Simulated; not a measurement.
**SiO: geometry relaxation (part 1 of 2)**

System: SiO (slab, 8 atoms in the cell).
Method: DFT PBE+D3(BJ), scalar-relativistic, plane waves, PAW, PAW set soft_1, no spin polarisation.

The input holds or restrains some coordinates. Forces given for the steps count only the free coordinates.

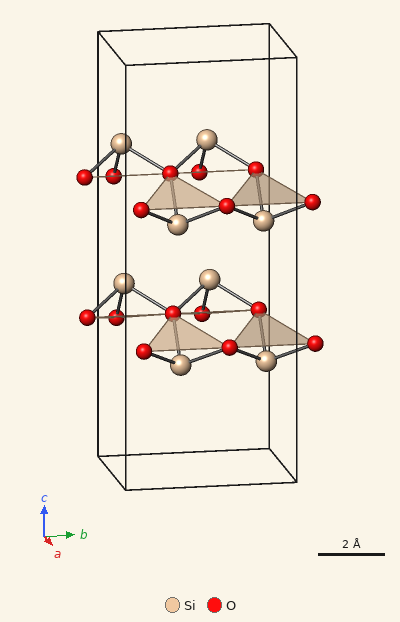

**Figure 1.** The input geometry (polyhedral view of the 1 × 2 repeat of the cell, with the vacuum cut short, seen slightly off an axis; polyhedra are completed across the faces of the cell). An atom can appear more than once, as a periodic image.

**Input file**
```yaml
crystal:
  lattice:
    - [4.4348254913, 0.0, 0.0]
    - [0.0, 2.6747396557, 0.0]
    - [0.0, 0.0, 21.7143781019]
  atoms:
    - { symbol: Si, position: [0.1679831018, 0.25, 0.3040822551] }
    - { symbol: Si, position: [0.6679831018, 0.75, 0.2072359604] }
    - { symbol: O, position: [0.3920168982, 0.75, 0.2683327408] }
    - { symbol: O, position: [-0.1079831018, 0.25, 0.2408392935] }
    - { symbol: Si, position: [0.0679831018, 0.25, 0.5021898051] }
    - { symbol: Si, position: [0.5679831018, 0.75, 0.406192109] }
    - { symbol: O, position: [0.2920168982, 0.75, 0.4671570834] }
    - { symbol: O, position: [-0.2079831018, 0.25, 0.4415243546] }
basis:
  ecutwfc: 420
kpoints:
  mp_grid: { grid: [6, 10, 1] }
hamiltonian:
  xc: pbe
  pseudopotentials: { kind: paw, paw: { folder: soft_1 } }
  dispersion: d3bj
scf:
  occupations: { method: gaussian, width: 0.05 }
output:
  forces: true
  eigenvalues: true
  write_density: true
  write_potential: true
  elf: true
  volumetric_format: npy
relax:
  adjacent_minimum: "off"
  f_tol: 0.003
  max_steps: 20
  constraints: [{ site: 1 }, { sites: [0, 2, 3, 4, 5, 6, 7], fix: xy }]
efield:
  axis: 3
  dipole_correction: true
  ramp_width: 0.04
```

Machine: 1 thread of AMD EPYC (Zen 5), 32 GiB of memory available, shared host.

Launch command:
```bash
dft run input.yaml --threads 1 --pin off --max-ram 3072MiB --backend cpu --events-out ev --progress --plain --runs-dir out
```

**Output**
```
Engine: dft, x86_64-unknown-linux-gnu
Pseudopotentials: kind: paw
Pseudopotential: Si, paw, valence charge 4, recommended cutoff 420 eV (normal), [file]
Pseudopotential: O, paw, valence charge 6, recommended cutoff 420 eV (normal), [file]
Functional definition: PBE
  parameter kappa = 0.804
  parameter beta = 0.06672455060314922
  exchange = pbe_x(kappa = kappa, mu = beta*pi^2/3)
  correlation = pbe_c(beta = beta)
Crystal: 8 atoms, lattice volume = 257.576 Å³
Basis set: ecut = 420 eV, 5095 PW (Γ), exchange–correlation on 60×36×300 points (8 copies of the dense FFT grid, shifted against one another)
Bands: 28, of which v1, the nominal top of the filled ones, is band 20 counted from 1 (19 counted from 0)
Symmetry: 2 space group operations
Space group: Pm (ITA 6), of the structure as read, at distance tolerance 6.4e-5 Å
k-points: 24 of 60 (time reversal used)
Non-local potential: Si, projectors of the file, l = 0: 2, l = 1: 2, l = 2: 1
Non-local potential: O, projectors of the file, l = 0: 2, l = 1: 2, l = 2: 1
PAW form: soft (Blöchl's): semilocal exchange-correlation on the pseudo side does not see the compensation charge
PAW one-centre angular grid: Si, 110 points (default); XC on 64 Gauss nodes
PAW one-centre angular grid: O, 110 points (default); XC on 64 Gauss nodes
Initial density: superposition of atomic densities (neutral atoms: chi_scale 0, normalization atom)
Initial wavefunctions: pseudopotential atomic-orbital guess
Functional: x = pbe(κ = 0.804, μ = 0.2195149727645171), c = pbe(β = 0.06672455060314922)
SCF iter   1: F=—  HF=-4819.667533 eV  |F-HF|=—  |Δ(HF+E_count)|=         —  Δρ=8.56e-2  dr2=1.73e1  ethr=3.10e-3  p=-0.000 e·Å  D=-6.77e-9 V/Å  ΔV_dip=0.00 eV  dr2_dipole=4.92e-3  V_vac-E_F(+/−)=5.89/5.89 eV  ⟨swp⟩=9.7  Hψ=4414  notcnv=0
efield: sawtooth ramp at fractional position 0.8347 (placed from the atoms, in the widest stretch of the axis that holds none; the zero of the levels goes with the place), width 0.0400; the density the first Hamiltonian is built on has a dipole p = -0.000 e·Å; the dipole correction subtracts the counter field D = -6.77e-9 V/Å, which shifts the + side's vacuum level by +0.00 eV against the − side's; the planar-averaged density in the ramp window peaks in size at 2.8e-7 e/Å³
preconditioner: auto → Resta (q_TF=auto, 2.000 Å⁻¹)  ε∞=2.3  [insulator: Δε(μ)=0.824 eV  Ē_g=11.366 eV  σ=0.050 eV  W_gap=1.00  n_scr=30 (ndim 8)  ℏωp=13.1 eV  f_vac=0.531  D(μ)=0.00/eV (n_scr^D=0)  ε∞_Penn≈2.3  vacuum switching on, ρ_ref=9.4e-3 e/Å³]
SCF iter   2: F=—  HF=-4815.361340 eV  |F-HF|=—  |Δ(HF+E_count)|=    4.31e0  Δρ=3.66e-2  dr2=1.68e0  ethr=3.10e-3  p=0.026 e·Å  D=1.84e-2 V/Å  ΔV_dip=-0.40 eV  dr2_dipole=1.03e-2  V_vac-E_F(+/−)=4.58/4.97 eV  ⟨swp⟩=4.1  Hψ=2029  notcnv=0  defer=84
SCF iter   3: F=—  HF=-4815.031165 eV  |F-HF|=—  |Δ(HF+E_count)|=   3.30e-1  Δρ=1.33e-2  dr2=2.72e-1  ethr=3.10e-3  p=-0.003 e·Å  D=-2.20e-3 V/Å  ΔV_dip=0.05 eV  dr2_dipole=4.43e-3  V_vac-E_F(+/−)=5.03/4.98 eV  ⟨swp⟩=2.6  Hψ=1323  notcnv=0  defer=83
SCF iter   4: F=—  HF=-4815.067483 eV  |F-HF|=—  |Δ(HF+E_count)|=   3.63e-2  Δρ=3.77e-3  dr2=3.44e-1  ethr=6.80e-4  p=0.079 e·Å  D=5.55e-2 V/Å  ΔV_dip=-1.20 eV  dr2_dipole=1.72e-1  V_vac-E_F(+/−)=4.13/5.33 eV  ⟨swp⟩=4.1  Hψ=1332  notcnv=0  defer=85
SCF iter   5: F=—  HF=-4815.018407 eV  |F-HF|=—  |Δ(HF+E_count)|=   4.91e-2  Δρ=9.21e-4  dr2=3.10e-3  ethr=6.80e-4  p=0.006 e·Å  D=4.25e-3 V/Å  ΔV_dip=-0.09 eV  dr2_dipole=2.26e-4  V_vac-E_F(+/−)=4.69/4.78 eV  ⟨swp⟩=3.1  Hψ=1011  notcnv=0  defer=81
SCF iter   6: F=—  HF=-4815.018976 eV  |F-HF|=—  |Δ(HF+E_count)|=   5.69e-4  Δρ=4.78e-4  dr2=6.31e-4  ethr=7.75e-6  p=0.009 e·Å  D=6.39e-3 V/Å  ΔV_dip=-0.14 eV  dr2_dipole=1.09e-5  V_vac-E_F(+/−)=4.70/4.83 eV  ⟨swp⟩=2.8  Hψ=1190  notcnv=0  defer=79
SCF iter   7: F=—  HF=-4815.019294 eV  |F-HF|=—  |Δ(HF+E_count)|=   3.17e-4  Δρ=1.79e-4  dr2=8.18e-5  ethr=1.58e-6  p=0.010 e·Å  D=6.93e-3 V/Å  ΔV_dip=-0.15 eV  dr2_dipole=1.16e-6  V_vac-E_F(+/−)=4.67/4.82 eV  ⟨swp⟩=2.0  Hψ=942  notcnv=0  defer=79
SCF iter   8: F=—  HF=-4815.019504 eV  |F-HF|=—  |Δ(HF+E_count)|=   2.10e-4  Δρ=3.28e-5  dr2=5.02e-6  ethr=2.04e-7  p=0.010 e·Å  D=6.95e-3 V/Å  ΔV_dip=-0.15 eV  dr2_dipole=1.55e-6  V_vac-E_F(+/−)=4.66/4.81 eV  ⟨swp⟩=2.2  Hψ=1029  notcnv=0  defer=79
SCF iter   9: F=—  HF=-4815.019506 eV  |F-HF|=—  |Δ(HF+E_count)|=   1.86e-6  Δρ=2.40e-5  dr2=1.50e-6  ethr=1.26e-8  p=0.010 e·Å  D=6.76e-3 V/Å  ΔV_dip=-0.15 eV  dr2_dipole=5.80e-8  V_vac-E_F(+/−)=4.67/4.81 eV  ⟨swp⟩=2.0  Hψ=1021  notcnv=0  defer=79
SCF iter  10: F=-4815.019505 eV  HF=-4815.019506 eV  |F-HF|=1.90e-7  |Δ(HF+E_count)|=   2.04e-7  Δρ=6.39e-6  dr2=1.89e-7  ethr=5.62e-10  p=0.010 e·Å  D=6.76e-3 V/Å  ΔV_dip=-0.15 eV  dr2_dipole=5.42e-8  V_vac-E_F(+/−)=4.67/4.81 eV  ⟨swp⟩=21.1  Hψ=7428  notcnv=0
SCF 1 converged in 10 iterations: F = -4815.019505 eV  dr2 = 1.89e-7
  greatest PAW one-centre occupation: 0.865 electrons in one spin orbital (limit 2), on the O atom at site 7 (counted from 0), in its partial waves of l = 0
relax step   1: F+E_penalty+E_count = -4815.01950544 eV  Δ(F+E_penalty+E_count) = +0.000e0 eV  max|allowed force component| = 6.536e-2 eV/Å  Δτ_max = 0.0000 Å  (10 SCF iters, dr2 threshold 2.25e-7 eV, accepted)
Initial density: handed on by an earlier stage of this run
Initial wavefunctions: those handed on with the density
iter 1 solved again at ethr=1.49e-4 eV; its pass at ethr=3.10e-3 eV (dr2=5.97e-2 eV) is discarded
SCF iter   1: F=—  HF=-4815.034094 eV  |F-HF|=—  |Δ(HF+E_count)|=         —  Δρ=5.99e-3  dr2=6.06e-2  ethr=1.49e-4  p=0.010 e·Å  D=6.77e-3 V/Å  ΔV_dip=-0.15 eV  dr2_dipole=2.29e-6  V_vac-E_F(+/−)=4.66/4.81 eV  ⟨swp⟩=2.0  Hψ=3118  notcnv=0  defer=82
efield: sawtooth ramp at fractional position 0.8347 (handed on by an earlier solve), width 0.0400; the density the first Hamiltonian is built on has a dipole p = 0.010 e·Å; the dipole correction subtracts the counter field D = 6.77e-3 V/Å, which shifts the + side's vacuum level by -0.15 eV against the − side's; the planar-averaged density in the ramp window peaks in size at 1.2e-6 e/Å³
preconditioner: auto → Resta (q_TF=auto, 2.000 Å⁻¹)  ε∞=2.7  [insulator: Δε(μ)=0.719 eV  Ē_g=10.102 eV  σ=0.050 eV  W_gap=1.00  n_scr=30 (ndim 8)  ℏωp=13.1 eV  f_vac=0.542  D(μ)=0.00/eV (n_scr^D=0)  ε∞_Penn≈2.7  vacuum switching on, ρ_ref=7.4e-3 e/Å³]
SCF iter   2: F=—  HF=-4815.020068 eV  |F-HF|=—  |Δ(HF+E_count)|=   1.40e-2  Δρ=2.92e-3  dr2=1.24e-2  ethr=1.49e-4  p=0.011 e·Å  D=7.47e-3 V/Å  ΔV_dip=-0.16 eV  dr2_dipole=4.36e-7  V_vac-E_F(+/−)=4.68/4.84 eV  ⟨swp⟩=2.0  Hψ=993  notcnv=0  defer=82
SCF iter   3: F=—  HF=-4815.019069 eV  |F-HF|=—  |Δ(HF+E_count)|=   9.99e-4  Δρ=8.83e-4  dr2=2.26e-3  ethr=3.10e-5  p=0.011 e·Å  D=7.89e-3 V/Å  ΔV_dip=-0.17 eV  dr2_dipole=1.49e-6  V_vac-E_F(+/−)=4.63/4.80 eV  ⟨swp⟩=2.0  Hψ=1058  notcnv=0  defer=82
SCF iter   4: F=—  HF=-4815.018758 eV  |F-HF|=—  |Δ(HF+E_count)|=   3.11e-4  Δρ=2.97e-4  dr2=1.52e-4  ethr=5.66e-6  p=0.011 e·Å  D=7.67e-3 V/Å  ΔV_dip=-0.17 eV  dr2_dipole=2.22e-6  V_vac-E_F(+/−)=4.66/4.83 eV  ⟨swp⟩=2.0  Hψ=998  notcnv=0  defer=82
SCF iter   5: F=—  HF=-4815.018941 eV  |F-HF|=—  |Δ(HF+E_count)|=   1.83e-4  Δρ=1.03e-4  dr2=4.57e-5  ethr=3.79e-7  p=0.012 e·Å  D=8.21e-3 V/Å  ΔV_dip=-0.18 eV  dr2_dipole=5.34e-6  V_vac-E_F(+/−)=4.66/4.83 eV  ⟨swp⟩=2.0  Hψ=1051  notcnv=0  defer=82
SCF iter   6: F=—  HF=-4815.018935 eV  |F-HF|=—  |Δ(HF+E_count)|=   5.88e-6  Δρ=2.49e-5  dr2=2.12e-6  ethr=1.14e-7  p=0.011 e·Å  D=7.83e-3 V/Å  ΔV_dip=-0.17 eV  dr2_dipole=5.70e-7  V_vac-E_F(+/−)=4.66/4.83 eV  ⟨swp⟩=2.2  Hψ=950  notcnv=0  defer=82
SCF iter   7: F=—  HF=-4815.018936 eV  |F-HF|=—  |Δ(HF+E_count)|=   7.55e-7  Δρ=1.39e-5  dr2=1.25e-6  ethr=5.30e-9  p=0.011 e·Å  D=8.04e-3 V/Å  ΔV_dip=-0.17 eV  dr2_dipole=4.07e-7  V_vac-E_F(+/−)=4.65/4.83 eV  ⟨swp⟩=2.1  Hψ=1076  notcnv=0  defer=82
SCF iter   8: F=-4815.018936 eV  HF=-4815.018936 eV  |F-HF|=2.70e-9  |Δ(HF+E_count)|=   1.88e-8  Δρ=3.83e-6  dr2=5.74e-8  ethr=6.67e-10  p=0.011 e·Å  D=7.96e-3 V/Å  ΔV_dip=-0.17 eV  dr2_dipole=4.84e-9  V_vac-E_F(+/−)=4.66/4.83 eV  ⟨swp⟩=18.4  Hψ=6652  notcnv=0
SCF 2 converged in 8 iterations: F = -4815.018936 eV  dr2 = 5.74e-8
relax step   2: F+E_penalty+E_count = -4815.01893622 eV  Δ(F+E_penalty+E_count) = +5.692e-4 eV  max|allowed force component| = 7.574e-2 eV/Å  Δτ_max = 0.0867 Å  (8 SCF iters, dr2 threshold 2.67e-7 eV, rejected (line search))
SCF iter   1: F=—  HF=-4815.025418 eV  |F-HF|=—  |Δ(HF+E_count)|=         —  Δρ=3.40e-3  dr2=1.92e-2  ethr=4.88e-4  p=0.011 e·Å  D=7.96e-3 V/Å  ΔV_dip=-0.17 eV  dr2_dipole=1.59e-6  V_vac-E_F(+/−)=4.66/4.83 eV  ⟨swp⟩=4.7  Hψ=2006  notcnv=0  defer=80
efield: sawtooth ramp at fractional position 0.8347 (handed on by an earlier solve), width 0.0400; the density the first Hamiltonian is built on has a dipole p = 0.011 e·Å; the dipole correction subtracts the counter field D = 7.96e-3 V/Å, which shifts the + side's vacuum level by -0.17 eV against the − side's; the planar-averaged density in the ramp window peaks in size at 1.0e-6 e/Å³
preconditioner: auto → Resta (q_TF=auto, 2.000 Å⁻¹)  ε∞=2.7  [insulator: Δε(μ)=0.648 eV  Ē_g=10.119 eV  σ=0.050 eV  W_gap=1.00  n_scr=30 (ndim 8)  ℏωp=13.1 eV  f_vac=0.545  D(μ)=0.00/eV (n_scr^D=0)  ε∞_Penn≈2.7  vacuum switching on, ρ_ref=7.4e-3 e/Å³]
SCF iter   2: F=—  HF=-4815.020806 eV  |F-HF|=—  |Δ(HF+E_count)|=   4.61e-3  Δρ=1.68e-3  dr2=4.08e-3  ethr=4.80e-5  p=0.011 e·Å  D=7.46e-3 V/Å  ΔV_dip=-0.16 eV  dr2_dipole=2.83e-8  V_vac-E_F(+/−)=4.65/4.81 eV  ⟨swp⟩=2.2  Hψ=1197  notcnv=0  defer=81
SCF iter   3: F=—  HF=-4815.020453 eV  |F-HF|=—  |Δ(HF+E_count)|=   3.53e-4  Δρ=5.41e-4  dr2=7.38e-4  ethr=1.02e-5  p=0.011 e·Å  D=7.48e-3 V/Å  ΔV_dip=-0.16 eV  dr2_dipole=4.22e-6  V_vac-E_F(+/−)=4.67/4.83 eV  ⟨swp⟩=2.0  Hψ=1065  notcnv=0  defer=81
SCF iter   4: F=—  HF=-4815.020338 eV  |F-HF|=—  |Δ(HF+E_count)|=   1.15e-4  Δρ=1.82e-4  dr2=5.83e-5  ethr=1.84e-6  p=0.010 e·Å  D=7.09e-3 V/Å  ΔV_dip=-0.15 eV  dr2_dipole=2.46e-6  V_vac-E_F(+/−)=4.66/4.82 eV  ⟨swp⟩=2.0  Hψ=1028  notcnv=0  defer=81
SCF iter   5: F=—  HF=-4815.020539 eV  |F-HF|=—  |Δ(HF+E_count)|=   2.01e-4  Δρ=4.02e-5  dr2=2.23e-5  ethr=1.46e-7  p=0.011 e·Å  D=7.66e-3 V/Å  ΔV_dip=-0.17 eV  dr2_dipole=9.35e-6  V_vac-E_F(+/−)=4.66/4.82 eV  ⟨swp⟩=2.0  Hψ=1022  notcnv=0  defer=81
SCF iter   6: F=—  HF=-4815.020535 eV  |F-HF|=—  |Δ(HF+E_count)|=   3.21e-6  Δρ=1.77e-5  dr2=8.21e-7  ethr=5.58e-8  p=0.010 e·Å  D=7.22e-3 V/Å  ΔV_dip=-0.16 eV  dr2_dipole=5.16e-8  V_vac-E_F(+/−)=4.66/4.82 eV  ⟨swp⟩=2.4  Hψ=865  notcnv=0  defer=81
SCF iter   7: F=—  HF=-4815.020536 eV  |F-HF|=—  |Δ(HF+E_count)|=   2.27e-7  Δρ=8.57e-6  dr2=2.50e-7  ethr=2.05e-9  p=0.010 e·Å  D=7.27e-3 V/Å  ΔV_dip=-0.16 eV  dr2_dipole=3.48e-8  V_vac-E_F(+/−)=4.66/4.82 eV  ⟨swp⟩=2.1  Hψ=1088  notcnv=0  defer=81
SCF iter   8: F=-4815.020536 eV  HF=-4815.020536 eV  |F-HF|=1.69e-8  |Δ(HF+E_count)|=   3.82e-8  Δρ=2.60e-6  dr2=3.61e-8  ethr=2.50e-10  p=0.010 e·Å  D=7.24e-3 V/Å  ΔV_dip=-0.16 eV  dr2_dipole=1.44e-9  V_vac-E_F(+/−)=4.66/4.82 eV  ⟨swp⟩=19.8  Hψ=6218  notcnv=0
SCF 3 converged in 8 iterations: F = -4815.020536 eV  dr2 = 3.61e-8
relax step   3: F+E_penalty+E_count = -4815.02053557 eV  Δ(F+E_penalty+E_count) = -1.030e-3 eV  max|allowed force component| = 2.372e-2 eV/Å  Δτ_max = 0.0376 Å  (8 SCF iters, dr2 threshold 1.00e-7 eV, accepted)
SCF iter   1: F=—  HF=-4815.020361 eV  |F-HF|=—  |Δ(HF+E_count)|=         —  Δρ=3.06e-5  dr2=2.13e-6  ethr=2.87e-8  p=0.010 e·Å  D=7.24e-3 V/Å  ΔV_dip=-0.16 eV  dr2_dipole=2.15e-7  V_vac-E_F(+/−)=4.66/4.82 eV  ⟨swp⟩=2.0  Hψ=1536  notcnv=0
efield: sawtooth ramp at fractional position 0.8347 (handed on by an earlier solve), width 0.0400; the density the first Hamiltonian is built on has a dipole p = 0.010 e·Å; the dipole correction subtracts the counter field D = 7.24e-3 V/Å, which shifts the + side's vacuum level by -0.16 eV against the − side's; the planar-averaged density in the ramp window peaks in size at 7.6e-7 e/Å³
preconditioner: auto → Resta (q_TF=auto, 2.000 Å⁻¹)  ε∞=2.7  [insulator: Δε(μ)=0.654 eV  Ē_g=10.108 eV  σ=0.050 eV  W_gap=1.00  n_scr=30 (ndim 8)  ℏωp=13.1 eV  f_vac=0.545  D(μ)=0.00/eV (n_scr^D=0)  ε∞_Penn≈2.7  vacuum switching on, ρ_ref=7.4e-3 e/Å³]
SCF iter   2: F=—  HF=-4815.020543 eV  |F-HF|=—  |Δ(HF+E_count)|=   1.82e-4  Δρ=1.46e-5  dr2=5.02e-7  ethr=5.32e-9  p=0.010 e·Å  D=7.13e-3 V/Å  ΔV_dip=-0.15 eV  dr2_dipole=9.83e-8  V_vac-E_F(+/−)=4.66/4.82 eV  ⟨swp⟩=2.0  Hψ=1243  notcnv=0
SCF iter   3: F=—  HF=-4815.020543 eV  |F-HF|=—  |Δ(HF+E_count)|=   6.49e-8  Δρ=7.34e-6  dr2=2.35e-7  ethr=1.26e-9  p=0.010 e·Å  D=7.21e-3 V/Å  ΔV_dip=-0.16 eV  dr2_dipole=9.13e-8  V_vac-E_F(+/−)=4.66/4.82 eV  ⟨swp⟩=2.8  Hψ=992  notcnv=0
SCF iter   4: F=-4815.020543 eV  HF=-4815.020543 eV  |F-HF|=5.18e-9  |Δ(HF+E_count)|=   3.06e-8  Δρ=2.26e-6  dr2=9.63e-9  ethr=8.79e-11  p=0.010 e·Å  D=7.17e-3 V/Å  ΔV_dip=-0.16 eV  dr2_dipole=6.55e-10  V_vac-E_F(+/−)=4.66/4.82 eV  ⟨swp⟩=11.4  Hψ=5544  notcnv=0
SCF 4 converged in 4 iterations: F = -4815.020543 eV  dr2 = 9.63e-9
relax step   4: F+E_penalty+E_count = -4815.02054337 eV  Δ(F+E_penalty+E_count) = -7.803e-6 eV  max|allowed force component| = 2.132e-2 eV/Å  Δτ_max = 0.0004 Å  (4 SCF iters, dr2 threshold 3.52e-8 eV, accepted)
SCF iter   1: F=—  HF=-4815.020403 eV  |F-HF|=—  |Δ(HF+E_count)|=         —  Δρ=1.50e-4  dr2=7.48e-5  ethr=1.05e-6  p=0.010 e·Å  D=7.17e-3 V/Å  ΔV_dip=-0.16 eV  dr2_dipole=1.42e-5  V_vac-E_F(+/−)=4.66/4.82 eV  ⟨swp⟩=2.0  Hψ=1518  notcnv=0  defer=1
efield: sawtooth ramp at fractional position 0.8347 (handed on by an earlier solve), width 0.0400; the density the first Hamiltonian is built on has a dipole p = 0.010 e·Å; the dipole correction subtracts the counter field D = 7.17e-3 V/Å, which shifts the + side's vacuum level by -0.16 eV against the − side's; the planar-averaged density in the ramp window peaks in size at 7.4e-7 e/Å³
preconditioner: auto → Resta (q_TF=auto, 2.000 Å⁻¹)  ε∞=2.7  [insulator: Δε(μ)=0.651 eV  Ē_g=10.109 eV  σ=0.050 eV  W_gap=1.00  n_scr=30 (ndim 8)  ℏωp=13.1 eV  f_vac=0.545  D(μ)=0.00/eV (n_scr^D=0)  ε∞_Penn≈2.7  vacuum switching on, ρ_ref=7.4e-3 e/Å³]
SCF iter   2: F=—  HF=-4815.020572 eV  |F-HF|=—  |Δ(HF+E_count)|=   1.69e-4  Δρ=7.48e-5  dr2=2.19e-5  ethr=1.87e-7  p=0.009 e·Å  D=6.30e-3 V/Å  ΔV_dip=-0.14 eV  dr2_dipole=6.67e-6  V_vac-E_F(+/−)=4.67/4.81 eV  ⟨swp⟩=2.1  Hψ=1141  notcnv=0  defer=2
SCF iter   3: F=—  HF=-4815.020578 eV  |F-HF|=—  |Δ(HF+E_count)|=   5.89e-6  Δρ=4.01e-5  dr2=6.22e-6  ethr=5.47e-8  p=0.010 e·Å  D=6.83e-3 V/Å  ΔV_dip=-0.15 eV  dr2_dipole=2.08e-6  V_vac-E_F(+/−)=4.66/4.81 eV  ⟨swp⟩=2.7  Hψ=911  notcnv=0  defer=2
SCF iter   4: F=—  HF=-4815.020577 eV  |F-HF|=—  |Δ(HF+E_count)|=   9.53e-7  Δρ=1.61e-5  dr2=5.88e-7  ethr=1.56e-8  p=0.009 e·Å  D=6.64e-3 V/Å  ΔV_dip=-0.14 eV  dr2_dipole=3.75e-10  V_vac-E_F(+/−)=4.67/4.81 eV  ⟨swp⟩=2.6  Hψ=924  notcnv=0  defer=2
SCF iter   5: F=-4815.020577 eV  HF=-4815.020577 eV  |F-HF|=2.42e-9  |Δ(HF+E_count)|=   5.37e-8  Δρ=5.09e-6  dr2=3.94e-8  ethr=1.50e-10  p=0.009 e·Å  D=6.63e-3 V/Å  ΔV_dip=-0.14 eV  dr2_dipole=7.50e-10  V_vac-E_F(+/−)=4.67/4.81 eV  ⟨swp⟩=14.5  Hψ=6266  notcnv=0
SCF 5 converged in 5 iterations: F = -4815.020577 eV  dr2 = 3.94e-8
relax step   5: F+E_penalty+E_count = -4815.02057705 eV  Δ(F+E_penalty+E_count) = -3.368e-5 eV  max|allowed force component| = 2.498e-3 eV/Å  Δτ_max = 0.0023 Å  (5 SCF iters, dr2 threshold 5.99e-8 eV, accepted)
iter 1 solved again at ethr=1.11e-10 eV; its pass at ethr=3.10e-3 eV (dr2=4.43e-8 eV) is discarded
SCF iter   1: F=—  HF=-4815.020395 eV  |F-HF|=—  |Δ(HF+E_count)|=         —  Δρ=5.44e-6  dr2=4.42e-8  ethr=1.11e-10  p=0.009 e·Å  D=6.63e-3 V/Å  ΔV_dip=-0.14 eV  dr2_dipole=6.72e-10  V_vac-E_F(+/−)=4.67/4.81 eV  ⟨swp⟩=1.0  Hψ=1920  notcnv=0
efield: sawtooth ramp at fractional position 0.8347 (handed on by an earlier solve), width 0.0400; the density the first Hamiltonian is built on has a dipole p = 0.009 e·Å; the dipole correction subtracts the counter field D = 6.63e-3 V/Å, which shifts the + side's vacuum level by -0.14 eV against the − side's; the planar-averaged density in the ramp window peaks in size at 7.2e-7 e/Å³
preconditioner: auto → Resta (q_TF=auto, 2.000 Å⁻¹)  ε∞=2.7  [insulator: Δε(μ)=0.651 eV  Ē_g=10.108 eV  σ=0.050 eV  W_gap=1.00  n_scr=30 (ndim 8)  ℏωp=13.1 eV  f_vac=0.545  D(μ)=0.00/eV (n_scr^D=0)  ε∞_Penn≈2.7  vacuum switching on, ρ_ref=7.4e-3 e/Å³]
SCF iter   2: F=—  HF=-4815.020577 eV  |F-HF|=—  |Δ(HF+E_count)|=   1.82e-4  Δρ=2.80e-6  dr2=1.29e-8  ethr=1.10e-10  p=0.009 e·Å  D=6.63e-3 V/Å  ΔV_dip=-0.14 eV  dr2_dipole=8.92e-11  V_vac-E_F(+/−)=4.67/4.81 eV  ⟨swp⟩=2.0  Hψ=1071  notcnv=0
SCF iter   3: F=-4815.020577 eV  HF=-4815.020577 eV  |F-HF|=2.27e-9  |Δ(HF+E_count)|=   4.24e-9  Δρ=1.20e-6  dr2=4.22e-9  ethr=2.25e-11  p=0.009 e·Å  D=6.63e-3 V/Å  ΔV_dip=-0.14 eV  dr2_dipole=8.78e-10  V_vac-E_F(+/−)=4.67/4.81 eV  ⟨swp⟩=9.2  Hψ=4461  notcnv=0
SCF 6 converged in 3 iterations: F = -4815.020577 eV  dr2 = 4.22e-9
relax step   6: F+E_penalty+E_count = -4815.02057706 eV  Δ(F+E_penalty+E_count) = -3.561e-9 eV  max|allowed force component| = 2.527e-3 eV/Å  Δτ_max = 0.0000 Å  (3 SCF iters, accepted)
```

Run time: the PBE+D3(BJ) relaxation behind this (8 atoms in its input) took 38 s (wall time) on one thread of AMD EPYC 9R45 (Zen 5). The machine was shared, and the program was a development build.
